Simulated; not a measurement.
# Changing one interface of Au/MgO/Ag, part 6 of 6

The clean Au/MgO/Ag junction against two with a changed interface. The lower electrode is Au fcc(111), the upper one Ag fcc(111); the barrier is MgO rock salt(111) (O and Mg faces). In the first transport cell, after relaxation, the nearest pair of electrode and barrier is Au–O at 2.10 Å, along the normal, at the lower face and Ag–Mg at 2.68 Å, along the normal, at the upper one. Added layers are forced onto the same net, whatever their own spacing. All share a net of side 3.005 Å, which strains the lower electrode by +2.2 %, the upper one by +2.4 % and the barrier by +0.0 %, against typed lattice constants near PBE's. The first steps treat the bulk electrodes alone.

PBE DFT, plane waves, PAW files (the session's first sound run).

So far, transmission at the Fermi level (a spin, zone mean): step 5 (transmission over a wide range of energy, inserted clean, atomic planes in the …) 0.00171; step 6 (conductance on a fine mesh, inserted clean, atomic planes in the barrier 6) 0.00174; step 8 (the open system: T(E), inserted 2 monolayer of Li at the left face, gap between …) 1.1e-4; step 9 (conductance on a fine mesh, inserted 2 monolayer of Li at the left face, gap …) 1.1e-4.

## Step 10: Relaxing the interfaces, 15 atoms, spin collinear, start atoms

This step: PBE DFT, plane waves, PAW files.

System of this step: Au/1 monolayer of Mn/MgO/Ag. The cell holds 15 atoms: 4 Au, 1 Mn, 3 O, 3 Mg and 4 Ag. Cell: a = 3.005 Å, b = 3.005 Å, c = 43.506 Å, α = 90.0°, β = 90.0°, γ = 120.0°. Vacuum lies along c.

The new interface needs a relaxation of its own, since bond lengths at the faces set the dipole and the overlap. A short slab in vacuum serves: only the barrier and the layers next to it are taken over, and later cells can add or drop layers in the barrier's middle. The dipole correction removes the field that unlike faces would set up across the vacuum.

Input file input.yaml:

```yaml
crystal:
  lattice:
    - [3.005, 0.0, 0.0]
    - [-1.5025, 2.6024063384, 0.0]
    - [0.0, 0.0, 43.5060404546]
  atoms:
    - { symbol: Au, position: [0.0, 0.0, 0.1838825119] }
    - { symbol: Au, position: [0.33333333, 0.66666667, 0.2382547443] }
    - { symbol: Au, position: [0.66666667, 0.33333333, 0.2926269768] }
    - { symbol: Au, position: [0.0, 0.0, 0.3469992093] }
    - { symbol: Mn, position: [0.33333333, 0.66666667, 0.3975145901], spin: 3.5 }
    - { symbol: O, position: [0.33333333, 0.66666667, 0.4457837495] }
    - { symbol: Mg, position: [0.66666667, 0.33333333, 0.4739850649] }
    - { symbol: O, position: [0.0, 0.0, 0.5021863803] }
    - { symbol: Mg, position: [0.33333333, 0.66666667, 0.5303876957] }
    - { symbol: O, position: [0.66666667, 0.33333333, 0.5585890111] }
    - { symbol: Mg, position: [0.0, 0.0, 0.5867903265] }
    - { symbol: Ag, position: [0.0, 0.0, 0.6536775901] }
    - { symbol: Ag, position: [0.33333333, 0.66666667, 0.7078242228] }
    - { symbol: Ag, position: [0.66666667, 0.33333333, 0.7619708555] }
    - { symbol: Ag, position: [0.0, 0.0, 0.8161174881] }
magnetization:
  spin_polarized: true
kpoints:
  mp_grid: { grid: [12, 12, 1] }
scf:
  occupations: { method: fermi_dirac, width: 0.1 }
  max_iter: 150
hamiltonian:
  xc: pbe
efield:
  axis: 3
  dipole_correction: true
relax:
  f_tol: 0.04
  max_steps: 60
output:
  forces: true
```

Launch:

```sh
$ dft run input.yaml --threads 4 --pin off --max-ram 12288MiB --backend cpu --events-out ev --progress --plain --runs-dir out
```

Numbers of over 12 decimals in the logs are rounded to 6 here.

What it wrote:

```text
[...]
Crystal: 15 atoms, lattice volume = 340.227 Å³
Basis set: ecut = 420 eV, 6409 PW (Γ), exchange–correlation on 48×48×600 points (8 copies of the dense FFT grid, shifted against one another)
Bands: 132, of which v1, the nominal top of the filled ones, is band 108 counted from 1 (107 counted from 0)
[...]
- { symbol: Mg, position: [0.333333, 0.666667, 0.526544] }
    - { symbol: O, position: [0.666667, 0.333333, 0.558912] }
    - { symbol: Mg, position: [-3.207310957558175e-17, -1.7270135943208963e-17, 0.583878] }
[...]
- { symbol: Ag, position: [0.333333, 0.666667, 0.699044] }
    - { symbol: Ag, position: [0.666667, 0.333333, 0.752560] }
[...]
[key lines of the parts left out:]
SCF converged after 7 iterations
Magnetization: 4.1116 μB (109.5558 up, 105.4442 down)
Free energy (F): -94337.769245 eV
Fermi energy:    8.219213 eV
Dipole field:    D = 0.017366 V/Å  (p = 0.032653 e·Å, saw-weighted, corrected)
Work function:   Φ+ = 4.3573 eV   Φ− = 5.1128 eV
```

Wall time 5.2 min (4 threads of Arm Neoverse V2, shared host); peak memory 2 GiB.

Step by step:

```
step  energy less that of the first step (eV)  largest force component (eV/Å)
   1                                   0.0000                          2.5422
   2                                  -0.7073                          1.3703
   3                                  -0.9155                          1.5502
   4                                  -1.0174                          0.4944
   5                                  -1.0313                          0.3067
   6                                  -1.0428                          0.0830
   7                                  -1.0432                          0.0539
   8                                  -1.0435                          0.0057
```

The run keeps the 6 symmetry operations that it works with, so distortions that break them were not tested.

The atoms that moved most (Å):

```
atom     dx     dy      dz  length
 Au1  0.000  0.000   0.469   0.469
 Au2  0.000  0.000   0.449   0.449
Ag15  0.000  0.000  -0.441   0.441
Ag14  0.000  0.000  -0.409   0.409
 Au4  0.000  0.000   0.402   0.402
 Au3  0.000  0.000   0.400   0.400
Ag12  0.000  0.000  -0.392   0.392
Ag13  0.000  0.000  -0.382   0.382
```

The largest force component on a free atom ends at 0.0057 eV/Å. The work functions of the outer faces are 5.11 and 4.36 eV.

## Step 11: The open system: T(E), inserted 1 monolayer of Mn at the left face, gap between the electrodes 12.55 Å

This step: PBE DFT, plane waves, PAW files; ballistic transmission by layer matching between semi-infinite leads.

System of this step: Au/1 monolayer of Mn/MgO/Ag. The cell holds 23 atoms: 8 Au, 1 Mn, 3 O, 3 Mg and 8 Ag. Cell: a = 3.005 Å, b = 3.005 Å, c = 59.321 Å, α = 90.0°, β = 90.0°, γ = 120.0°. Regions: left electrode, 8 atoms (8 Au); barrier, 7 atoms (1 Mn, 3 O and 3 Mg); right electrode, 8 atoms (8 Ag). Vacuum lies along c.

A wide window again for the changed junction, to set beside the clean one.

Input file input.yaml:

```yaml
crystal:
  lattice:
    - [3.005, 0.0, 0.0]
    - [-1.5025, 2.6024063384, 0.0]
    - [0.0, 0.0, 59.3211970884]
  atoms:
    - { symbol: Au, position: [0.66666667, 0.33333333, 0.1180016646] }
    - { symbol: Au, position: [0.0, 0.0, 0.1572554987] }
    - { symbol: Au, position: [0.33333333, 0.66666667, 0.1965093329] }
    - { symbol: Au, position: [0.66666667, 0.33333333, 0.2357631671] }
    - { symbol: Au, position: [0.0, 0.0, 0.2750170013] }
    - { symbol: Au, position: [0.33333333, 0.66666667, 0.3142708355] }
    - { symbol: Au, position: [0.66666667, 0.33333333, 0.3535246696] }
    - { symbol: Au, position: [0.0, 0.0, 0.3934451478] }
    - { symbol: Mn, position: [0.33333333, 0.66666667, 0.4290114773], spin: 3.5 }
    - { symbol: O, position: [0.33333333, 0.66666667, 0.4602113986] }
    - { symbol: Mg, position: [0.66666667, 0.33333333, 0.4765619184] }
    - { symbol: O, position: [0.0, 0.0, 0.5004017478] }
    - { symbol: Mg, position: [0.33333333, 0.66666667, 0.5183387332] }
    - { symbol: O, position: [0.66666667, 0.33333333, 0.5420771104] }
    - { symbol: Mg, position: [0.0, 0.0, 0.5603870206] }
    - { symbol: Ag, position: [0.0, 0.0, 0.6049629965] }
    - { symbol: Ag, position: [0.33333333, 0.66666667, 0.6448496773] }
    - { symbol: Ag, position: [0.66666667, 0.33333333, 0.6843744537] }
    - { symbol: Ag, position: [0.0, 0.0, 0.72389923] }
    - { symbol: Ag, position: [0.33333333, 0.66666667, 0.7634240064] }
    - { symbol: Ag, position: [0.66666667, 0.33333333, 0.8029487827] }
    - { symbol: Ag, position: [0.0, 0.0, 0.8424735591] }
    - { symbol: Ag, position: [0.33333333, 0.66666667, 0.8819983354] }
magnetization:
  spin_polarized: true
kpoints:
  mp_grid: { grid: [12, 12, 1] }
scf:
  occupations: { method: fermi_dirac, width: 0.1 }
  max_iter: 150
hamiltonian:
  xc: pbe
output:
  transmission:
    kmesh: [18, 18]
    e_range: [-3, 3]
    de: 0.1
    leads: [[3, 4], [19, 20]]
  dos: { projected: true, e_range: [-6, 5], de: 0.05 }
  write_potential: true
  write_density: true
  volumetric_format: npy
```

What it wrote:

```text
[...]
Crystal: 23 atoms, lattice volume = 463.905 Å³
Basis set: ecut = 420 eV, 8755 PW (Γ)
Bands: 223, of which v1, the nominal top of the filled ones, is band 184 counted from 1 (183 counted from 0)
Symmetry: 6 space group operations
[...]
k-points: 19 of 144 (time reversal used)
[...]
Starting moments: Σ|m| = 3.5 μB on 1 of 23 sites
[...]
points     : 37, standing for a mesh of 18 x 18
[...]
channels       : 8.240741e-1 up, 8.240741e-1 down
[...]
slowest decay  : 0.0739 /Å at (0.0000, 0.0000)
[...]
channels       : 8.271605e-1 up, 8.271605e-1 down
[...]
slowest decay  : 0.2447 /Å at (0.4444, 0.1111)
  junction   : crystal 0 to crystal 1, 14.45 to 43.42 Å
    transmission   : 1.027000e-3 up, 5.169279e-4 down
[...]
[key lines of the parts left out:]
SCF converged after 13 iterations
Magnetization: 4.1911 μB (185.5956 up, 181.4044 down)
Free energy (F): -177297.306811 eV
Fermi energy:    11.707963 eV
```

Run time: 6.4 min. Hardware: 4 threads; peak memory 5.1 GiB; 25 min of CPU time.

Each spin. Table of transmission, zone mean by energy, zero at the Fermi level:

```
energy (eV)  transmission, up  transmission, down
      -3.00            0.0216              0.0242
      -2.60           0.00464              0.0216
      -2.40           0.00644              0.0118
      -2.30           0.00415              7.9e-4
      -1.90           0.00719              1.5e-4
      -1.60            0.0153              8.0e-5
      -1.20           0.00596              7.4e-5
      -0.90           0.00116              9.8e-5
      -0.50           0.00198              1.9e-4
      -0.30           0.00481              3.0e-4
      -0.20           0.00228              3.7e-4
       0.00           0.00103              5.2e-4
       0.20            7.4e-4              5.8e-4
       0.50            7.1e-4              5.2e-4
       0.90            5.6e-4              5.0e-4
       1.20            6.0e-4              9.7e-4
       1.60           0.00123             0.00258
       1.90            7.2e-4              7.1e-4
       2.30            7.9e-4              6.7e-4
       2.60            5.5e-4             0.00166
       3.00           0.00166             0.00132
```

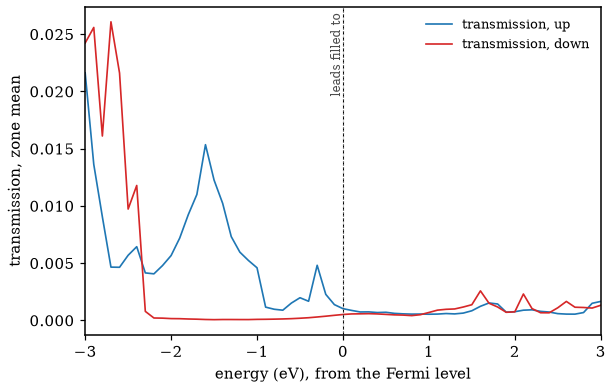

Transmission, zone mean against energy.

At the Fermi level the transmission is 0.0010 (up) and 5.2e-4 (down), as a zone mean for one spin on this coarse mesh. In the worse lead the potential repeats within 40 meV, which the program flags as too much for a lead, so G carries that doubt.

## Step 12: Conductance, inserted 1 monolayer of Mn at the left face, gap between the electrodes 12.55 Å

The conductance of the changed junction, on the mesh and energies of the first conductance run.

Edit input.yaml of step 11 so:

```diff
@@ -40,9 +40,5 @@
   transmission:
-    kmesh: [18, 18]
-    e_range: [-3, 3]
-    de: 0.1
+    kmesh: [36, 36]
+    e_range: [-0.26, 0.27]
+    de: 0.0375
     leads: [[3, 4], [19, 20]]
-  dos: { projected: true, e_range: [-6, 5], de: 0.05 }
-  write_potential: true
-  write_density: true
-  volumetric_format: npy
```

What it wrote:

```text
[...]
Crystal: 23 atoms, lattice volume = 463.905 Å³
Basis set: ecut = 420 eV, 8755 PW (Γ)
Bands: 223, of which v1, the nominal top of the filled ones, is band 184 counted from 1 (183 counted from 0)
Symmetry: 6 space group operations
[...]
k-points: 19 of 144 (time reversal used)
[...]
Starting moments: Σ|m| = 3.5 μB on 1 of 23 sites
[...]
slowest decay  : 0.0557 /Å at (0.0278, 0.0000)
[...]
filled         : 53.8 meV under the level at which it is neutral
    channels       : 8.595679e-1 up, 8.595679e-1 down
[...]
slowest decay  : 0.2440 /Å at (0.4444, 0.1111)
  junction   : crystal 0 to crystal 1, 14.45 to 43.42 Å
    transmission   : 1.307307e-3 up, 5.375049e-4 down
[...]
resistance     : 1.1190e0 Ω µm² beyond half of each lead's own
[key lines of the parts left out:]
SCF converged after 13 iterations
Magnetization: 4.1911 μB (185.5956 up, 181.4044 down)
Free energy (F): -177297.306811 eV
Fermi energy:    11.707963 eV
```

The job ended after 6 min (4 threads; peak memory 4 GiB; 23 min of CPU time).

G = 8.9e11 S/m² (1/G = 1.12 Ω µm²), 0.52 times the clean junction. The largest error estimate is 28 %, from the leads' potential steps. In the worse lead the potential repeats within 40 meV, which the program flags as too much for a lead, so G carries that doubt.

## Step 13: The runs side by side

This step: Conductance with and without an inserted layer.

No new run: the results side by side.

Ladder, by row:

```
                             level        run  G (S/m²)  resistance beyond half of each lead's own (Ω µm²)  core seconds
                             clean  converged   1.72e12                                             0.5808           503
2 monolayer of Li at the left face  converged         -                                                  -         611.4
1 monolayer of Mn at the left face  converged   8.93e11                                              1.119          1391
```

## Step 14: A repeat with changed settings

This step: PBE DFT, plane waves, PAW files; ballistic transmission by layer matching between semi-infinite leads; changed: kpoints.mp_grid.grid = [12, 11, 2].

System of this step: Au/MgO/Ag. The cell holds 22 atoms: 8 Au, 3 O, 3 Mg and 8 Ag. Cell: a = 3.005 Å, b = 3.005 Å, c = 57.361 Å, α = 90.0°, β = 90.0°, γ = 120.0°. Regions: left electrode, 8 atoms (8 Au); barrier, 6 atoms (3 O and 3 Mg); right electrode, 8 atoms (8 Ag). Vacuum lies along c.

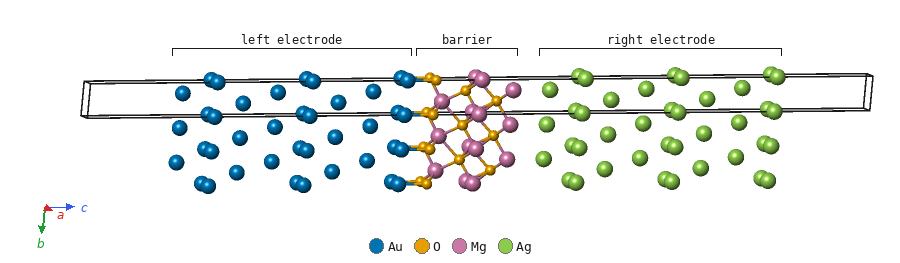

The cell of this step (gold blue, oxygen orange, magnesium pink, silver green). 1×3×1 cells are drawn. Some periodic images of atoms are drawn too.

This run repeats an earlier one, its twin (the spectrum run, 6 atomic planes between the electrodes, clean), with one setting changed (kpoints.mp_grid.grid; files written aside). The setting was drawn as a possible misstep, on purpose. Where the input is shown as a difference, that is against the step before, not the twin.

Input file input.yaml:

```yaml
crystal:
  lattice:
    - [3.005, 0.0, 0.0]
    - [-1.5025, 2.6024063384, 0.0]
    - [0.0, 0.0, 57.3612391973]
  atoms:
    - { symbol: Au, position: [0.66666667, 0.33333333, 0.1220336258] }
    - { symbol: Au, position: [0.0, 0.0, 0.1626287117] }
    - { symbol: Au, position: [0.33333333, 0.66666667, 0.2032237977] }
    - { symbol: Au, position: [0.66666667, 0.33333333, 0.2438188836] }
    - { symbol: Au, position: [0.0, 0.0, 0.2844139695] }
    - { symbol: Au, position: [0.33333333, 0.66666667, 0.3250090554] }
    - { symbol: Au, position: [0.66666667, 0.33333333, 0.3656041413] }
    - { symbol: Au, position: [0.0, 0.0, 0.4054079104] }
    - { symbol: O, position: [0.0, 0.0, 0.4419693266] }
    - { symbol: Mg, position: [0.33333333, 0.66666667, 0.4571498564] }
    - { symbol: O, position: [0.66666667, 0.33333333, 0.4836635928] }
    - { symbol: Mg, position: [0.0, 0.0, 0.5007879905] }
    - { symbol: O, position: [0.33333333, 0.66666667, 0.5272064489] }
    - { symbol: Mg, position: [0.66666667, 0.33333333, 0.5446690022] }
    - { symbol: Ag, position: [0.66666667, 0.33333333, 0.5913963987] }
    - { symbol: Ag, position: [0.0, 0.0, 0.6327146592] }
    - { symbol: Ag, position: [0.33333333, 0.66666667, 0.673589945] }
    - { symbol: Ag, position: [0.66666667, 0.33333333, 0.7144652308] }
    - { symbol: Ag, position: [0.0, 0.0, 0.7553405167] }
    - { symbol: Ag, position: [0.33333333, 0.66666667, 0.7962158025] }
    - { symbol: Ag, position: [0.66666667, 0.33333333, 0.8370910884] }
    - { symbol: Ag, position: [0.0, 0.0, 0.8779663742] }
kpoints:
  mp_grid: { grid: [12, 11, 2] }
scf:
  occupations: { method: fermi_dirac, width: 0.1 }
  max_iter: 150
hamiltonian:
  xc: pbe
output:
  transmission:
    kmesh: [18, 18]
    e_range: [-3, 3]
    de: 0.1
    leads: [[3, 4], [18, 19]]
  dos: { projected: true, e_range: [-6, 5], de: 0.05 }
  write_potential: true
  write_density: true
  volumetric_format: npy
```

What it wrote:

```text
Warning: crystal.symmetry: narrowed to the stabiliser of the k-point mesh — unitary ops 6 → 1; excluded 5 operations that carry a point of the 12×11×2 mesh (shift [0, 0, 0]) off the mesh (the run samples exactly the mesh kpoints.mp_grid names, as under crystal.symmetry.detect: false, and its converged state has the mesh's symmetry, not the crystal's; ε∞, the Born charges and the force constants of a linear response (`dielectric:` by the response, `phonons.method: dfpt`) are averaged over those of the crystal's operations that the state keeps within a tolerance, where `mesh_tensors`, `unaveraged_element` or `gamma_mean_max_change_ev_ang2` stands beside them; [rest of the remark cut]
Engine: dft, aarch64-unknown-linux-gnu
Pseudopotentials: kind: paw
Pseudopotential: Au, paw, valence charge 19, recommended cutoff 420 eV (normal), Au.paw
Pseudopotential: O, paw, valence charge 6, recommended cutoff 420 eV (normal), O.paw
Pseudopotential: Mg, paw, valence charge 10, recommended cutoff 420 eV (normal), Mg.paw
Pseudopotential: Ag, paw, valence charge 19, recommended cutoff 420 eV (normal), Ag.paw
Functional definition: PBE
  parameter kappa = 0.804
  parameter beta = 0.066725
  exchange = pbe_x(kappa = kappa, mu = beta*pi^2/3)
  correlation = pbe_c(beta = beta)
Crystal: 22 atoms, lattice volume = 448.578 Å³
Basis set: ecut = 420 eV, 8483 PW (Γ)
Bands: 212, of which v1, the nominal top of the filled ones, is band 176 counted from 1 (175 counted from 0)
Symmetry: 1 space group operations
k-points: 134 of 264 (time reversal used)
Non-local potential: Au, projectors of the file, l = 0: 3, l = 1: 2, l = 2: 2, l = 3: 1
Non-local potential: O, projectors of the file, l = 0: 2, l = 1: 2, l = 2: 1
Non-local potential: Mg, projectors of the file, l = 0: 3, l = 1: 2, l = 2: 1
Non-local potential: Ag, projectors of the file, l = 0: 3, l = 1: 2, l = 2: 2, l = 3: 1
PAW form: soft (Blöchl's): semilocal exchange-correlation on the pseudo side does not see the compensation charge
PAW one-centre angular grid: Au, 590 points (default); XC on 64 Gauss nodes
PAW one-centre angular grid: O, 110 points (default); XC on 64 Gauss nodes
PAW one-centre angular grid: Mg, 110 points (default); XC on 64 Gauss nodes
PAW one-centre angular grid: Ag, 590 points (default); XC on 64 Gauss nodes
Initial density: superposition of atomic densities (neutral atoms: chi_scale 0, normalization atom), corrected by the library's trained network
Initial wavefunctions: pseudopotential atomic-orbital guess
Functional: x = pbe(κ = 0.804, μ = 0.219515), c = pbe(β = 0.066725)
SCF iter   1: F=—  HF=-173399.076998 eV  |F-HF|=—  |Δ(HF+E_count)|=         —  Δρ=1.31e-2  dr2=2.57e2  ethr=1.77e-3  ⟨swp⟩=6.0  Hψ=106525  notcnv=0  defer=1837
preconditioner: auto → LDOS  [metal: Δε(μ)=0.010 eV  Ē_g=10.324 eV  σ=0.100 eV  W_gap=0.03  n_scr=160 (ndim 8)  ℏωp=24.8 eV  f_vac=0.194  D(μ)=4.52/eV (n_scr^D=24)  β→1.0]
SCF iter   2: F=—  HF=-173397.746879 eV  |F-HF|=—  |Δ(HF+E_count)|=    1.33e0  Δρ=8.11e-3  dr2=1.21e1  ethr=1.77e-3  ⟨swp⟩=1.7  Hψ=33103  notcnv=0  defer=2390
SCF iter   3: F=—  HF=-173397.654839 eV  |F-HF|=—  |Δ(HF+E_count)|=   9.20e-2  Δρ=2.07e-3  dr2=8.56e-2  ethr=1.77e-3  ⟨swp⟩=1.3  Hψ=32898  notcnv=0  defer=2210
SCF iter   4: F=—  HF=-173397.651757 eV  |F-HF|=—  |Δ(HF+E_count)|=   3.08e-3  Δρ=8.95e-4  dr2=4.42e-2  ethr=2.43e-5  ⟨swp⟩=2.0  Hψ=38900  notcnv=0  defer=2429
SCF iter   5: F=—  HF=-173397.650754 eV  |F-HF|=—  |Δ(HF+E_count)|=   1.00e-3  Δρ=4.01e-4  dr2=4.67e-3  ethr=1.26e-5  ⟨swp⟩=2.0  Hψ=36344  notcnv=0  defer=2429
SCF iter   6: F=—  HF=-173397.650618 eV  |F-HF|=—  |Δ(HF+E_count)|=   1.36e-4  Δρ=1.77e-4  dr2=9.14e-4  ethr=1.33e-6  ⟨swp⟩=2.7  Hψ=37785  notcnv=0  defer=2429
SCF iter   7: F=—  HF=-173397.650582 eV  |F-HF|=—  |Δ(HF+E_count)|=   3.58e-5  Δρ=3.98e-5  dr2=1.73e-5  ethr=2.60e-7  ⟨swp⟩=2.1  Hψ=37587  notcnv=0  defer=2429
SCF iter   8: F=—  HF=-173397.651270 eV  |F-HF|=—  |Δ(HF+E_count)|=   6.88e-4  Δρ=1.31e-5  dr2=3.00e-6  ethr=4.90e-9  ⟨swp⟩=2.7  Hψ=42345  notcnv=0  defer=2429
SCF iter   9: F=—  HF=-173397.651271 eV  |F-HF|=—  |Δ(HF+E_count)|=   4.55e-7  Δρ=4.56e-6  dr2=1.86e-7  ethr=8.52e-10  ⟨swp⟩=2.0  Hψ=34953  notcnv=0  defer=2429
SCF iter  10: F=-173397.651271 eV  HF=-173397.651271 eV  |F-HF|=1.59e-8  |Δ(HF+E_count)|=   1.11e-7  Δρ=1.47e-6  dr2=3.09e-8  ethr=2.84e-11  ⟨swp⟩=13.1  Hψ=120743  notcnv=0
SCF 1 converged in 10 iterations: F = -173397.651271 eV  dr2 = 3.09e-8
[...]
```

Elapsed: 10 min, on 4 threads; peak memory 10 GiB.

The run was cut off at the time limit after its SCF cycle had converged; no result of it is taken.

The fault put into the input: a mesh that breaks the symmetry (kpoints.mp_grid.grid = [12, 11, 2]).

## Step 15: What came out

| Quantity | Value |
| --- | --- |
| conductance, clean | 1.7e12 S/m² |
| conductance, 1 monolayer of Mn at the left face | 8.9e11 S/m² |

In words: With 1 monolayer of Mn at the left face the conductance is 0.52 times that of the clean junction. The program's largest error estimate on these conductances is 28 %, from the leads' potential steps, in the run that gave 8.9e11 S/m². In 2 of these 2 runs a lead's potential steps by more than 25 meV, which the program flags as too much. No spin-orbit coupling, phonons, disorder or image charges enter; the interfaces are ordered, one cell wide and lattice-matched by strain. Semilocal gaps are too small, which can bring a band edge of the barrier nearer to the Fermi level than it is.

[Logs are printed without paths, hosts, clocks, repeated set-up lines and the standing remarks that a program may print on its own settings, such as how far it seeks lower states.]

[Hosts, paths, dates, database ids (printed as entryN), source tags and the programs' standing remarks are cut or masked in the printed files.]
